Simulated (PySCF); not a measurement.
## Two runs on C5H7FO3

System: C5H7FO3.
Method of the first run: GIAO PBE0/pcSseg-1 NMR shielding, non-relativistic, gas phase (PySCF 2.14.0).

The geometry comes from this level: GFN2-xTB. Text and figures count atoms from 1; the logs count them from 0 in places.

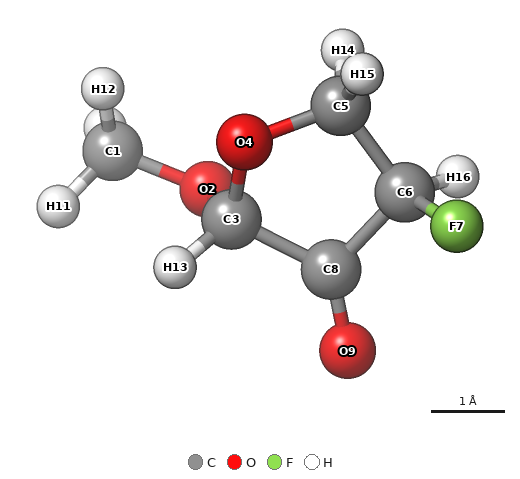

Fig. 1: The structure as given in the input (ball-and-stick view, seen at a tilt; atoms are numbered from 1 in the order of the input). Bond lengths as drawn: C–C 1.53 to 1.54 Å, C–F 1.37 Å, C–H 1.09 to 1.10 Å and C–O 1.19 to 1.42 Å.

**The input, the first run**
```
{"job": {"kind": "nmr", "xc": "PBE0", "basis": "pcSseg-1"}, "charge": 0, "multiplicity": 1}
C      2.407186    -0.458512     0.459203
O      1.176335    -0.761014    -0.173092
C      0.441055     0.371433    -0.536403
O     -0.103776     1.050198     0.557539
C     -1.315148     0.407569     0.931092
C     -1.932317    -0.151129    -0.351130
F     -2.952756     0.646282    -0.811927
C     -0.761068    -0.139003    -1.345675
O     -0.783200    -0.448540    -2.493775
H      2.848115    -1.416985     0.721569
H      3.069605     0.082734    -0.223938
H      2.247152     0.141085     1.359345
H      1.058754     1.085725    -1.100610
H     -1.108193    -0.402073     1.640251
H     -1.952698     1.160346     1.395738
H     -2.346646    -1.159173    -0.244359
```

The first line tells a small driver script what to run in PySCF; the rest is the geometry in Å.

Launched with:
```bash
OMP_NUM_THREADS=1 python <driver script> task.json out
```

Hardware: 1 CPU thread, shared host.

**Output (the first run)**
```
coarse grid: 14120 points
cycle   1  E = -519.2917143658  dE =  1.575e+00  |g| = 1.100e+00  |ddm| = 3.612e+00
cycle   2  E = -518.7083389249  dE =  5.834e-01  |g| = 2.103e+00  |ddm| = 2.328e+00
cycle   3  E = -519.4962436248  dE = -7.879e-01  |g| = 2.626e-01  |ddm| = 1.755e+00
cycle   4  E = -519.5070481010  dE = -1.080e-02  |g| = 1.158e-01  |ddm| = 2.630e-01
cycle   5  E = -519.5092492894  dE = -2.201e-03  |g| = 1.609e-02  |ddm| = 8.594e-02
cycle   6  E = -519.5093017135  dE = -5.242e-05  |g| = 5.585e-03  |ddm| = 1.566e-02
cycle   7  E = -519.5093072953  dE = -5.582e-06  |g| = 1.683e-03  |ddm| = 4.833e-03
final grid: 138872 points
cycle   8  E = -519.6030978450  dE = -1.955e-05  |g| = 1.775e-02  |ddm| = 3.021e-02
cycle   9  E = -519.6029765604  dE =  1.213e-04  |g| = 3.156e-02  |ddm| = 3.021e-02
cycle  10  E = -519.6031517136  dE = -1.752e-04  |g| = 3.880e-03  |ddm| = 2.121e-02
cycle  11  E = -519.6031544434  dE = -2.730e-06  |g| = 4.030e-04  |ddm| = 2.640e-03
cycle  12  E = -519.6031544683  dE = -2.488e-08  |g| = 1.753e-04  |ddm| = 4.356e-04
cycle  13  E = -519.6031544744  dE = -6.157e-09  |g| = 3.664e-05  |ddm| = 1.581e-04
cycle  14  E = -519.6031544746  dE = -2.025e-10  |g| = 1.726e-05  |ddm| = 3.875e-05
converged SCF energy = -519.6031544746

GIAO shielding tensors (ppm)
atom      isotropic    diamagn.    paramagn.     s11        s22        s33       span
  0 C      128.848     244.041    -115.193     94.105    109.156    183.285     89.180
  1 O      274.644     399.048    -124.404    205.553    292.259    326.120    120.567
  2 C       83.144     247.552    -164.409     56.853     95.207     97.370     40.517
  3 O      263.571     397.034    -133.464    234.000    242.638    314.075     80.075
  4 C      112.652     244.412    -131.760     82.931    104.234    150.791     67.860
  5 C       98.157     251.106    -152.949     65.232     96.011    133.228     67.996
  6 F      390.822     467.804     -76.982    343.216    405.540    423.711     80.495
  7 C      -23.512     250.147    -273.659   -102.000    -31.462     62.926    164.925
  8 O     -345.854     395.954    -741.807   -986.473   -436.340    385.251   1371.724
  9 H       27.936      28.269      -0.333     24.098     25.618     34.093      9.994
 10 H       28.461      28.393       0.068     24.464     26.180     34.739     10.274
 11 H       27.844      29.477      -1.633     23.234     26.687     33.611     10.377
 12 H       27.067      30.936      -3.869     22.927     27.002     31.273      8.345
 13 H       27.026      29.632      -2.606     22.469     26.608     32.001      9.533
 14 H       27.091      27.804      -0.713     23.569     25.947     31.758      8.189
 15 H       26.834      29.295      -2.461     22.914     27.851     29.736      6.822
```

For the second run the input was changed thus:
```diff
-"basis": "pcSseg-1"
+"basis": "pcSseg-0"
+"pop": false
+"scf": {"conv": 1e-11}
```

Predict how the results change.

The total energy of the second run is 747.1 kcal/mol higher, which measures the change of settings and not a stability. The LUMO goes from −1.65 to −1.82 eV. The dipole moment goes from 3.21 to 3.28 D. Of all shieldings, the largest change is that of O9, by −93.6 ppm. The SCF takes 13 iterations against 14. The basis functions go from 188 to 95.

**Output (the second run)**
```
final grid: 138872 points
cycle   1  E = -518.1847777243  dE =  1.622e+00  |g| = 1.064e+00  |ddm| = 4.315e+00
cycle   2  E = -517.5497445940  dE =  6.350e-01  |g| = 2.138e+00  |ddm| = 3.911e+00
cycle   3  E = -518.4006655732  dE = -8.509e-01  |g| = 2.555e-01  |ddm| = 2.819e+00
cycle   4  E = -518.4112601601  dE = -1.059e-02  |g| = 8.869e-02  |ddm| = 3.309e-01
cycle   5  E = -518.4125965927  dE = -1.336e-03  |g| = 1.203e-02  |ddm| = 9.228e-02
cycle   6  E = -518.4126265236  dE = -2.993e-05  |g| = 4.535e-03  |ddm| = 1.628e-02
cycle   7  E = -518.4126300040  dE = -3.480e-06  |g| = 1.597e-03  |ddm| = 5.923e-03
cycle   8  E = -518.4126304603  dE = -4.563e-07  |g| = 2.250e-04  |ddm| = 2.193e-03
cycle   9  E = -518.4126304706  dE = -1.023e-08  |g| = 1.003e-04  |ddm| = 4.748e-04
cycle  10  E = -518.4126304729  dE = -2.348e-09  |g| = 2.072e-05  |ddm| = 1.452e-04
cycle  11  E = -518.4126304730  dE = -9.254e-11  |g| = 1.092e-05  |ddm| = 3.338e-05
cycle  12  E = -518.4126304730  dE = -4.150e-11  |g| = 1.596e-06  |ddm| = 2.676e-05
cycle  13  E = -518.4126304730  dE = -2.728e-12  |g| = 9.321e-07  |ddm| = 8.005e-06
converged SCF energy = -518.4126304730

GIAO shielding tensors (ppm)
atom      isotropic    diamagn.    paramagn.     s11        s22        s33       span
  0 C      134.895     244.516    -109.620     99.105    114.566    191.016     91.911
  1 O      294.159     398.606    -104.447    227.940    314.728    339.809    111.869
  2 C       84.967     242.092    -157.125     55.447     95.528    103.926     48.479
  3 O      279.443     399.351    -119.908    252.649    258.309    327.371     74.722
  4 C      118.472     243.038    -124.566     85.224    110.116    160.077     74.853
  5 C      101.136     254.048    -152.913     68.572     98.407    136.428     67.856
  6 F      411.940     462.319     -50.379    373.088    409.385    453.348     80.260
  7 C      -33.277     249.933    -283.210   -114.646    -49.005     63.821    178.467
  8 O     -439.425     390.313    -829.738  -1231.920   -501.875    415.519   1647.439
  9 H       29.083      27.796       1.287     24.757     26.688     35.804     11.047
 10 H       29.795      28.127       1.668     25.434     27.675     36.276     10.843
 11 H       29.173      27.951       1.221     24.031     28.073     35.413     11.381
 12 H       28.245      29.683      -1.438     23.906     27.799     33.031      9.124
 13 H       28.282      27.627       0.655     23.568     27.835     33.443      9.874
 14 H       28.419      28.189       0.231     24.445     27.474     33.338      8.893
 15 H       28.093      29.281      -1.188     24.316     28.857     31.107      6.791
```

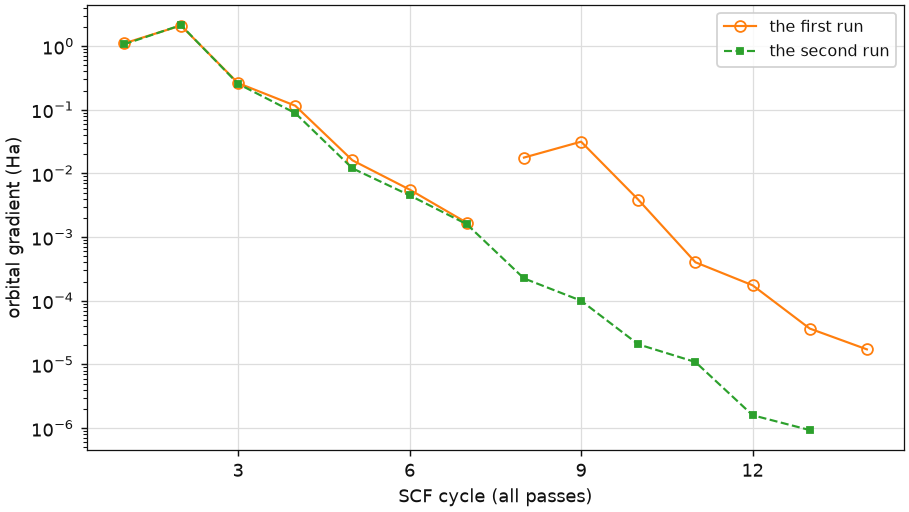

Fig. 2: Convergence of the two runs: orbital gradient against the SCF cycle. A break in a curve parts two SCF passes (coarse and final grid). The first run takes 14 cycles in all, and the second run takes 13.

**The two runs side by side**

```tsv
quantity	the first run	the second run
outcome	converged	converged
total energy (hartree)	−519.603154	−518.412630
HOMO (eV)	−7.59	−7.62
LUMO (eV)	−1.65	−1.82
dipole moment (D)	3.21	3.28
shielding of C1 (ppm)	128.8	134.9
shielding of O2 (ppm)	274.6	294.2
shielding of O4 (ppm)	263.6	279.4
shielding of C5 (ppm)	112.7	118.5
shielding of F7 (ppm)	390.8	411.9
shielding of C8 (ppm)	−23.5	−33.3
shielding of O9 (ppm)	−345.9	−439.4
SCF iterations	14	13
basis functions	188	95
wall time (shared host)	42 s	15 s
```

Hardware for the timed runs behind this: one thread of Intel Xeon Platinum 8375C. The machines were shared with other jobs.
